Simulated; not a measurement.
MoH2SF6: molecular dynamics (part 1 of 4)

System: MoH2SF6.
Method: RKS BHLYP/def2-SVP.

It belongs to a series of runs on one base structure; here: dynamics from the highest image of the converged band.

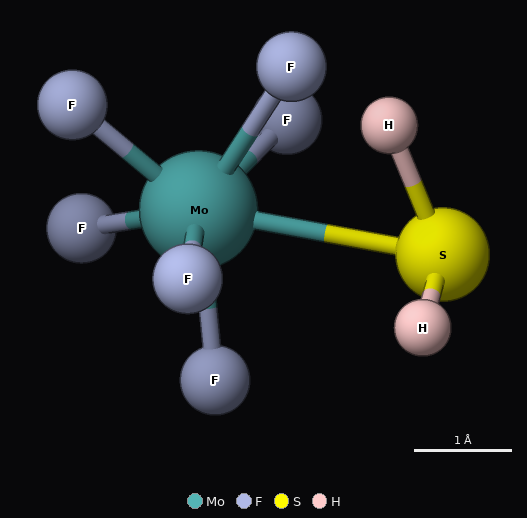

The input geometry (ball-and-stick view, seen at a tilt). Sticks mark near contacts. Bond lengths as drawn: F–Mo 1.81 to 2.09 Å, H–S 1.34 to 1.57 Å and Mo–S 2.62 Å.

**The input**
```yaml
crystal:
  periodic: [false, false, false]
  atoms:
    - { symbol: Mo, position_ang: [0.169821, 0.16483, -0.101712] }
    - { symbol: F, position_ang: [-0.462532, 0.722118, 1.815587] }
    - { symbol: F, position_ang: [1.707613, -0.135489, -1.035378] }
    - { symbol: F, position_ang: [-0.229477, 1.923354, -0.28534] }
    - { symbol: F, position_ang: [-1.394884, -0.699809, 0.176114] }
    - { symbol: F, position_ang: [0.852756, -1.210188, 0.89037] }
    - { symbol: F, position_ang: [-0.438572, 0.06904, -1.815668] }
    - { symbol: S, position_ang: [1.959599, 1.458208, 1.301675] }
    - { symbol: H, position_ang: [2.579368, 0.361323, 1.766325] }
    - { symbol: H, position_ang: [0.590607, 1.220614, 2.030228] }
basis:
  gaussian: { orbitals: def2-SVP }
hamiltonian:
  xc: { name: BHLYP }
md:
  timestep: 0.5
  n_steps: 200
  ensemble: nve
  temperature: 300.0
  initial_velocities: maxwell_boltzmann
  seed: 6508
```

Command:
```bash
dft run input.yaml --threads 4 --pin off --max-ram 5120MiB --backend cpu --events-out ev --progress --plain --runs-dir out
```

**Log**
```
Engine: dft, aarch64-unknown-linux-gnu
Functional definition: BHLYP
  parameter a = 0.5
  exchange = (1 - a)*b88_x + a*exact_x
  correlation = lyp_c
1498 factors; integrals over basis functions are off by at most 2.8e-4 eV
mean field evaluation 1: about -28986.5300 eV, gradient 9.0e1 eV
mean field evaluation 2: about -28896.2473 eV, gradient 2.5e2 eV
mean field evaluation 4: about -29001.7859 eV, gradient 9.0e0 eV
mean field evaluation 8: about -29002.2274 eV, gradient 1.0e0 eV
mean field evaluation 16: about -29002.2297 eV, gradient 5.5e-4 eV
mean field -29002.22969879 eV, -1065.8122830132 hartree, gradient 3.1e-5 eV, S^2 0.000000; 0 other end points of the search recorded, 0 dependent functions left out
the calculation of the forces begins
reference -29002.22992170 eV, -1065.8122912051 hartree; 43, 43 occupied and 100, 100 virtual orbitals, 1498 factors
md step     0: t =     0.00 fs  T =   300.0 K  F+E_penalty+E_count = -29002.22969879 eV  E_kin = 0.310224 eV  conserved = -29001.91947479 eV  (37 SCF iters)
these checks for a lower state are left out or cut short: starts, cluster_reference, orbital_swaps, neighbouring_geometries, increment
1498 factors; integrals over basis functions are off by at most 2.8e-4 eV
mean field -29002.22874414 eV, -1065.8122479303 hartree, gradient 3.7e-5 eV, S^2 0.000000; 0 other end points of the search recorded, 0 dependent functions left out
the calculation of the forces begins
reference -29002.22896694 eV, -1065.8122561183 hartree; 43, 43 occupied and 100, 100 virtual orbitals, 1498 factors
md step     1: t =     0.50 fs  T =   299.1 K  F+E_penalty+E_count = -29002.22874414 eV  E_kin = 0.309284 eV  conserved = -29001.91945978 eV  (41 SCF iters)
[... from here on the SCF iterations and repeated set-up lines of each step are left out, up to the last step ...]
md step     2: t =     1.00 fs  T =   296.5 K  F+E_penalty+E_count = -29002.22604112 eV  E_kin = 0.306605 eV  conserved = -29001.91943589 eV  (41 SCF iters)
md step     3: t =     1.50 fs  T =   292.5 K  F+E_penalty+E_count = -29002.22192611 eV  E_kin = 0.302518 eV  conserved = -29001.91940836 eV  (42 SCF iters)
md step     4: t =     2.00 fs  T =   287.6 K  F+E_penalty+E_count = -29002.21680515 eV  E_kin = 0.297425 eV  conserved = -29001.91938049 eV  (42 SCF iters)
md step     5: t =     2.50 fs  T =   282.1 K  F+E_penalty+E_count = -29002.21109118 eV  E_kin = 0.291734 eV  conserved = -29001.91935717 eV  (42 SCF iters)
md step     6: t =     3.00 fs  T =   276.4 K  F+E_penalty+E_count = -29002.20514301 eV  E_kin = 0.285803 eV  conserved = -29001.91933981 eV  (41 SCF iters)
md step     7: t =     3.50 fs  T =   270.7 K  F+E_penalty+E_count = -29002.19923507 eV  E_kin = 0.279906 eV  conserved = -29001.91932890 eV  (42 SCF iters)
md step     8: t =     4.00 fs  T =   265.2 K  F+E_penalty+E_count = -29002.19355088 eV  E_kin = 0.274227 eV  conserved = -29001.91932345 eV  (42 SCF iters)
md step     9: t =     4.50 fs  T =   260.0 K  F+E_penalty+E_count = -29002.18819732 eV  E_kin = 0.268875 eV  conserved = -29001.91932207 eV  (42 SCF iters)
md step    10: t =     5.00 fs  T =   255.2 K  F+E_penalty+E_count = -29002.18322391 eV  E_kin = 0.263899 eV  conserved = -29001.91932475 eV  (42 SCF iters)
md step    11: t =     5.50 fs  T =   250.8 K  F+E_penalty+E_count = -29002.17862847 eV  E_kin = 0.259296 eV  conserved = -29001.91933290 eV  (41 SCF iters)
md step    12: t =     6.00 fs  T =   246.6 K  F+E_penalty+E_count = -29002.17434071 eV  E_kin = 0.254991 eV  conserved = -29001.91934921 eV  (41 SCF iters)
md step    13: t =     6.50 fs  T =   242.5 K  F+E_penalty+E_count = -29002.17018416 eV  E_kin = 0.250807 eV  conserved = -29001.91937711 eV  (41 SCF iters)
md step    14: t =     7.00 fs  T =   238.3 K  F+E_penalty+E_count = -29002.16583125 eV  E_kin = 0.246413 eV  conserved = -29001.91941830 eV  (41 SCF iters)
md step    15: t =     7.50 fs  T =   233.4 K  F+E_penalty+E_count = -29002.16078428 eV  E_kin = 0.241315 eV  conserved = -29001.91946966 eV  (40 SCF iters)
md step    16: t =     8.00 fs  T =   227.2 K  F+E_penalty+E_count = -29002.15442775 eV  E_kin = 0.234907 eV  conserved = -29001.91952116 eV  (40 SCF iters)
md step    17: t =     8.50 fs  T =   219.2 K  F+E_penalty+E_count = -29002.14619123 eV  E_kin = 0.226638 eV  conserved = -29001.91955292 eV  (63 SCF iters)
md step    18: t =     9.00 fs  T =   209.2 K  F+E_penalty+E_count = -29002.13584002 eV  E_kin = 0.216300 eV  conserved = -29001.91954044 eV  (42 SCF iters)
md step    19: t =     9.50 fs  T =   197.6 K  F+E_penalty+E_count = -29002.12382049 eV  E_kin = 0.204354 eV  conserved = -29001.91946655 eV  (41 SCF iters)
md step    20: t =    10.00 fs  T =   185.8 K  F+E_penalty+E_count = -29002.11147983 eV  E_kin = 0.192141 eV  conserved = -29001.91933861 eV  (42 SCF iters)
md step    21: t =    10.50 fs  T =   175.7 K  F+E_penalty+E_count = -29002.10091393 eV  E_kin = 0.181715 eV  conserved = -29001.91919889 eV  (41 SCF iters)
md step    22: t =    11.00 fs  T =   169.4 K  F+E_penalty+E_count = -29002.09431179 eV  E_kin = 0.175200 eV  conserved = -29001.91911211 eV  (42 SCF iters)
md step    23: t =    11.50 fs  T =   168.1 K  F+E_penalty+E_count = -29002.09299729 eV  E_kin = 0.173869 eV  conserved = -29001.91912859 eV  (42 SCF iters)
md step    24: t =    12.00 fs  T =   171.6 K  F+E_penalty+E_count = -29002.09670373 eV  E_kin = 0.177455 eV  conserved = -29001.91924866 eV  (42 SCF iters)
md step    25: t =    12.50 fs  T =   178.1 K  F+E_penalty+E_count = -29002.10358294 eV  E_kin = 0.184163 eV  conserved = -29001.91941980 eV  (42 SCF iters)
md step    26: t =    13.00 fs  T =   185.1 K  F+E_penalty+E_count = -29002.11097925 eV  E_kin = 0.191407 eV  conserved = -29001.91957201 eV  (42 SCF iters)
md step    27: t =    13.50 fs  T =   190.3 K  F+E_penalty+E_count = -29002.11648022 eV  E_kin = 0.196824 eV  conserved = -29001.91965644 eV  (42 SCF iters)
md step    28: t =    14.00 fs  T =   192.5 K  F+E_penalty+E_count = -29002.11867160 eV  E_kin = 0.199009 eV  conserved = -29001.91966225 eV  (42 SCF iters)
md step    29: t =    14.50 fs  T =   191.2 K  F+E_penalty+E_count = -29002.11733742 eV  E_kin = 0.197730 eV  conserved = -29001.91960766 eV  (42 SCF iters)
md step    30: t =    15.00 fs  T =   187.3 K  F+E_penalty+E_count = -29002.11321652 eV  E_kin = 0.193695 eV  conserved = -29001.91952145 eV  (42 SCF iters)
md step    31: t =    15.50 fs  T =   182.0 K  F+E_penalty+E_count = -29002.10758130 eV  E_kin = 0.188153 eV  conserved = -29001.91942851 eV  (42 SCF iters)
md step    32: t =    16.00 fs  T =   176.5 K  F+E_penalty+E_count = -29002.10185378 eV  E_kin = 0.182510 eV  conserved = -29001.91934427 eV  (42 SCF iters)
md step    33: t =    16.50 fs  T =   172.2 K  F+E_penalty+E_count = -29002.09734994 eV  E_kin = 0.178073 eV  conserved = -29001.91927659 eV  (42 SCF iters)
md step    34: t =    17.00 fs  T =   170.1 K  F+E_penalty+E_count = -29002.09514262 eV  E_kin = 0.175914 eV  conserved = -29001.91922870 eV  (43 SCF iters)
md step    35: t =    17.50 fs  T =   171.0 K  F+E_penalty+E_count = -29002.09599471 eV  E_kin = 0.176792 eV  conserved = -29001.91920290 eV  (43 SCF iters)
md step    36: t =    18.00 fs  T =   175.1 K  F+E_penalty+E_count = -29002.10031063 eV  E_kin = 0.181107 eV  conserved = -29001.91920351 eV  (43 SCF iters)
md step    37: t =    18.50 fs  T =   182.6 K  F+E_penalty+E_count = -29002.10807109 eV  E_kin = 0.188834 eV  conserved = -29001.91923708 eV  (42 SCF iters)
md step    38: t =    19.00 fs  T =   192.9 K  F+E_penalty+E_count = -29002.11874447 eV  E_kin = 0.199435 eV  conserved = -29001.91930925 eV  (43 SCF iters)
md step    39: t =    19.50 fs  T =   204.8 K  F+E_penalty+E_count = -29002.13120471 eV  E_kin = 0.211781 eV  conserved = -29001.91942376 eV  (43 SCF iters)
md step    40: t =    20.00 fs  T =   216.7 K  F+E_penalty+E_count = -29002.14370817 eV  E_kin = 0.224134 eV  conserved = -29001.91957417 eV  (44 SCF iters)
md step    41: t =    20.50 fs  T =   226.6 K  F+E_penalty+E_count = -29002.15403601 eV  E_kin = 0.234302 eV  conserved = -29001.91973390 eV  (42 SCF iters)
md step    42: t =    21.00 fs  T =   232.2 K  F+E_penalty+E_count = -29002.15992822 eV  E_kin = 0.240075 eV  conserved = -29001.91985316 eV  (42 SCF iters)
md step    43: t =    21.50 fs  T =   232.1 K  F+E_penalty+E_count = -29002.15986526 eV  E_kin = 0.240000 eV  conserved = -29001.91986495 eV  (42 SCF iters)
md step    44: t =    22.00 fs  T =   226.6 K  F+E_penalty+E_count = -29002.15405177 eV  E_kin = 0.234332 eV  conserved = -29001.91971932 eV  (43 SCF iters)
md step    45: t =    22.50 fs  T =   218.2 K  F+E_penalty+E_count = -29002.14507749 eV  E_kin = 0.225641 eV  conserved = -29001.91943677 eV  (43 SCF iters)
md step    46: t =    23.00 fs  T =   211.2 K  F+E_penalty+E_count = -29002.13749177 eV  E_kin = 0.218354 eV  conserved = -29001.91913796 eV  (45 SCF iters)
md step    47: t =    23.50 fs  T =   209.8 K  F+E_penalty+E_count = -29002.13593412 eV  E_kin = 0.216943 eV  conserved = -29001.91899133 eV  (66 SCF iters)
md step    48: t =    24.00 fs  T =   216.2 K  F+E_penalty+E_count = -29002.14264239 eV  E_kin = 0.223552 eV  conserved = -29001.91909055 eV  (45 SCF iters)
md step    49: t =    24.50 fs  T =   228.9 K  F+E_penalty+E_count = -29002.15609602 eV  E_kin = 0.236722 eV  conserved = -29001.91937413 eV  (43 SCF iters)
md step    50: t =    25.00 fs  T =   243.9 K  F+E_penalty+E_count = -29002.17191016 eV  E_kin = 0.252231 eV  conserved = -29001.91967939 eV  (43 SCF iters)
md step    51: t =    25.50 fs  T =   256.6 K  F+E_penalty+E_count = -29002.18524355 eV  E_kin = 0.265378 eV  conserved = -29001.91986522 eV  (43 SCF iters)
md step    52: t =    26.00 fs  T =   264.1 K  F+E_penalty+E_count = -29002.19295157 eV  E_kin = 0.273064 eV  conserved = -29001.91988798 eV  (43 SCF iters)
md step    53: t =    26.50 fs  T =   265.5 K  F+E_penalty+E_count = -29002.19435787 eV  E_kin = 0.274573 eV  conserved = -29001.91978527 eV  (43 SCF iters)
md step    54: t =    27.00 fs  T =   262.2 K  F+E_penalty+E_count = -29002.19078764 eV  E_kin = 0.271165 eV  conserved = -29001.91962266 eV  (42 SCF iters)
md step    55: t =    27.50 fs  T =   256.4 K  F+E_penalty+E_count = -29002.18460970 eV  E_kin = 0.265155 eV  conserved = -29001.91945448 eV  (42 SCF iters)
md step    56: t =    28.00 fs  T =   250.5 K  F+E_penalty+E_count = -29002.17838922 eV  E_kin = 0.259077 eV  conserved = -29001.91931191 eV  (45 SCF iters)
md step    57: t =    28.50 fs  T =   246.8 K  F+E_penalty+E_count = -29002.17436683 eV  E_kin = 0.255160 eV  conserved = -29001.91920717 eV  (45 SCF iters)
md step    58: t =    29.00 fs  T =   246.7 K  F+E_penalty+E_count = -29002.17421614 eV  E_kin = 0.255072 eV  conserved = -29001.91914457 eV  (45 SCF iters)
md step    59: t =    29.50 fs  T =   251.2 K  F+E_penalty+E_count = -29002.17893832 eV  E_kin = 0.259809 eV  conserved = -29001.91912934 eV  (45 SCF iters)
md step    60: t =    30.00 fs  T =   260.7 K  F+E_penalty+E_count = -29002.18877193 eV  E_kin = 0.269602 eV  conserved = -29001.91916982 eV  (45 SCF iters)
md step    61: t =    30.50 fs  T =   274.4 K  F+E_penalty+E_count = -29002.20306663 eV  E_kin = 0.283789 eV  conserved = -29001.91927718 eV  (45 SCF iters)
md step    62: t =    31.00 fs  T =   290.8 K  F+E_penalty+E_count = -29002.22014247 eV  E_kin = 0.300686 eV  conserved = -29001.91945662 eV  (45 SCF iters)
md step    63: t =    31.50 fs  T =   307.1 K  F+E_penalty+E_count = -29002.23726610 eV  E_kin = 0.317574 eV  conserved = -29001.91969220 eV  (44 SCF iters)
md step    64: t =    32.00 fs  T =   320.1 K  F+E_penalty+E_count = -29002.25097816 eV  E_kin = 0.331052 eV  conserved = -29001.91992574 eV  (45 SCF iters)
md step    65: t =    32.50 fs  T =   326.9 K  F+E_penalty+E_count = -29002.25805051 eV  E_kin = 0.338001 eV  conserved = -29001.92004959 eV  (44 SCF iters)
md step    66: t =    33.00 fs  T =   326.1 K  F+E_penalty+E_count = -29002.25712480 eV  E_kin = 0.337182 eV  conserved = -29001.91994232 eV  (43 SCF iters)
md step    67: t =    33.50 fs  T =   319.9 K  F+E_penalty+E_count = -29002.25041885 eV  E_kin = 0.330849 eV  conserved = -29001.91956956 eV  (44 SCF iters)
md step    68: t =    34.00 fs  T =   314.2 K  F+E_penalty+E_count = -29002.24401265 eV  E_kin = 0.324923 eV  conserved = -29001.91908959 eV  (45 SCF iters)
md step    69: t =    34.50 fs  T =   315.7 K  F+E_penalty+E_count = -29002.24531137 eV  E_kin = 0.326497 eV  conserved = -29001.91881417 eV  (45 SCF iters)
md step    70: t =    35.00 fs  T =   328.3 K  F+E_penalty+E_count = -29002.25844350 eV  E_kin = 0.339480 eV  conserved = -29001.91896380 eV  (45 SCF iters)
md step    71: t =    35.50 fs  T =   349.7 K  F+E_penalty+E_count = -29002.28110997 eV  E_kin = 0.361660 eV  conserved = -29001.91944951 eV  (45 SCF iters)
md step    72: t =    36.00 fs  T =   373.2 K  F+E_penalty+E_count = -29002.30589594 eV  E_kin = 0.385942 eV  conserved = -29001.91995359 eV  (44 SCF iters)
md step    73: t =    36.50 fs  T =   391.4 K  F+E_penalty+E_count = -29002.32492446 eV  E_kin = 0.404717 eV  conserved = -29001.92020744 eV  (44 SCF iters)
md step    74: t =    37.00 fs  T =   400.2 K  F+E_penalty+E_count = -29002.33394626 eV  E_kin = 0.413796 eV  conserved = -29001.92015074 eV  (44 SCF iters)
md step    75: t =    37.50 fs  T =   399.9 K  F+E_penalty+E_count = -29002.33345487 eV  E_kin = 0.413571 eV  conserved = -29001.91988346 eV  (44 SCF iters)
md step    76: t =    38.00 fs  T =   394.4 K  F+E_penalty+E_count = -29002.32734060 eV  E_kin = 0.407795 eV  conserved = -29001.91954560 eV  (44 SCF iters)
md step    77: t =    38.50 fs  T =   388.3 K  F+E_penalty+E_count = -29002.32077694 eV  E_kin = 0.401532 eV  conserved = -29001.91924531 eV  (66 SCF iters)
md step    78: t =    39.00 fs  T =   386.3 K  F+E_penalty+E_count = -29002.31847991 eV  E_kin = 0.399434 eV  conserved = -29001.91904578 eV  (45 SCF iters)
md step    79: t =    39.50 fs  T =   391.3 K  F+E_penalty+E_count = -29002.32362455 eV  E_kin = 0.404644 eV  conserved = -29001.91898043 eV  (45 SCF iters)
md step    80: t =    40.00 fs  T =   404.4 K  F+E_penalty+E_count = -29002.33725089 eV  E_kin = 0.418182 eV  conserved = -29001.91906877 eV  (45 SCF iters)
md step    81: t =    40.50 fs  T =   424.2 K  F+E_penalty+E_count = -29002.35795165 eV  E_kin = 0.438634 eV  conserved = -29001.91931793 eV  (45 SCF iters)
md step    82: t =    41.00 fs  T =   446.9 K  F+E_penalty+E_count = -29002.38182424 eV  E_kin = 0.462118 eV  conserved = -29001.91970586 eV  (45 SCF iters)
md step    83: t =    41.50 fs  T =   466.9 K  F+E_penalty+E_count = -29002.40294880 eV  E_kin = 0.482802 eV  conserved = -29001.92014665 eV  (43 SCF iters)
md step    84: t =    42.00 fs  T =   478.1 K  F+E_penalty+E_count = -29002.41488624 eV  E_kin = 0.494427 eV  conserved = -29001.92045944 eV  (43 SCF iters)
md step    85: t =    42.50 fs  T =   476.9 K  F+E_penalty+E_count = -29002.41353232 eV  E_kin = 0.493125 eV  conserved = -29001.92040743 eV  (43 SCF iters)
md step    86: t =    43.00 fs  T =   464.9 K  F+E_penalty+E_count = -29002.40056799 eV  E_kin = 0.480696 eV  conserved = -29001.91987160 eV  (46 SCF iters)
md step    87: t =    43.50 fs  T =   450.4 K  F+E_penalty+E_count = -29002.38484129 eV  E_kin = 0.465755 eV  conserved = -29001.91908609 eV  (45 SCF iters)
md step    88: t =    44.00 fs  T =   444.7 K  F+E_penalty+E_count = -29002.37849241 eV  E_kin = 0.459880 eV  conserved = -29001.91861285 eV  (45 SCF iters)
md step    89: t =    44.50 fs  T =   454.3 K  F+E_penalty+E_count = -29002.38864346 eV  E_kin = 0.469786 eV  conserved = -29001.91885735 eV  (45 SCF iters)
md step    90: t =    45.00 fs  T =   475.8 K  F+E_penalty+E_count = -29002.41161116 eV  E_kin = 0.491987 eV  conserved = -29001.91962390 eV  (45 SCF iters)
md step    91: t =    45.50 fs  T =   498.4 K  F+E_penalty+E_count = -29002.43572326 eV  E_kin = 0.515394 eV  conserved = -29001.92032913 eV  (43 SCF iters)
md step    92: t =    46.00 fs  T =   511.8 K  F+E_penalty+E_count = -29002.44983042 eV  E_kin = 0.529264 eV  conserved = -29001.92056666 eV  (43 SCF iters)
md step    93: t =    46.50 fs  T =   511.8 K  F+E_penalty+E_count = -29002.44958953 eV  E_kin = 0.529254 eV  conserved = -29001.92033583 eV  (43 SCF iters)
md step    94: t =    47.00 fs  T =   501.0 K  F+E_penalty+E_count = -29002.43792822 eV  E_kin = 0.518067 eV  conserved = -29001.91986089 eV  (43 SCF iters)
md step    95: t =    47.50 fs  T =   485.9 K  F+E_penalty+E_count = -29002.42185888 eV  E_kin = 0.502485 eV  conserved = -29001.91937340 eV  (42 SCF iters)
md step    96: t =    48.00 fs  T =   473.7 K  F+E_penalty+E_count = -29002.40887832 eV  E_kin = 0.489856 eV  conserved = -29001.91902228 eV  (44 SCF iters)
md step    97: t =    48.50 fs  T =   469.6 K  F+E_penalty+E_count = -29002.40448679 eV  E_kin = 0.485604 eV  conserved = -29001.91888289 eV  (44 SCF iters)
md step    98: t =    49.00 fs  T =   475.7 K  F+E_penalty+E_count = -29002.41086087 eV  E_kin = 0.491874 eV  conserved = -29001.91898703 eV  (44 SCF iters)
md step    99: t =    49.50 fs  T =   490.3 K  F+E_penalty+E_count = -29002.42630530 eV  E_kin = 0.506972 eV  conserved = -29001.91933328 eV  (44 SCF iters)
md step   100: t =    50.00 fs  T =   508.2 K  F+E_penalty+E_count = -29002.44537138 eV  E_kin = 0.525512 eV  conserved = -29001.91985968 eV  (44 SCF iters)
md step   101: t =    50.50 fs  T =   521.8 K  F+E_penalty+E_count = -29002.46002361 eV  E_kin = 0.539626 eV  conserved = -29001.92039732 eV  (43 SCF iters)
md step   102: t =    51.00 fs  T =   524.0 K  F+E_penalty+E_count = -29002.46247848 eV  E_kin = 0.541825 eV  conserved = -29001.92065320 eV  (42 SCF iters)
md step   103: t =    51.50 fs  T =   511.9 K  F+E_penalty+E_count = -29002.44971286 eV  E_kin = 0.529373 eV  conserved = -29001.92033989 eV  (43 SCF iters)
md step   104: t =    52.00 fs  T =   491.2 K  F+E_penalty+E_count = -29002.42746514 eV  E_kin = 0.507978 eV  conserved = -29001.91948723 eV  (44 SCF iters)
md step   105: t =    52.50 fs  T =   474.4 K  F+E_penalty+E_count = -29002.40919351 eV  E_kin = 0.490535 eV  conserved = -29001.91865808 eV  (44 SCF iters)
md step   106: t =    53.00 fs  T =   472.8 K  F+E_penalty+E_count = -29002.40746412 eV  E_kin = 0.488897 eV  conserved = -29001.91856680 eV  (44 SCF iters)
md step   107: t =    53.50 fs  T =   487.7 K  F+E_penalty+E_count = -29002.42364676 eV  E_kin = 0.504336 eV  conserved = -29001.91931042 eV  (44 SCF iters)
md step   108: t =    54.00 fs  T =   509.0 K  F+E_penalty+E_count = -29002.44656039 eV  E_kin = 0.526313 eV  conserved = -29001.92024718 eV  (64 SCF iters)
```

The BHLYP/def2-SVP dynamics run behind this (10 atoms in its input) took 14 min of wall time on 4 threads of Arm Neoverse V1, with a peak memory of 0.48 GiB. The host was shared with other jobs. The program was a development build.
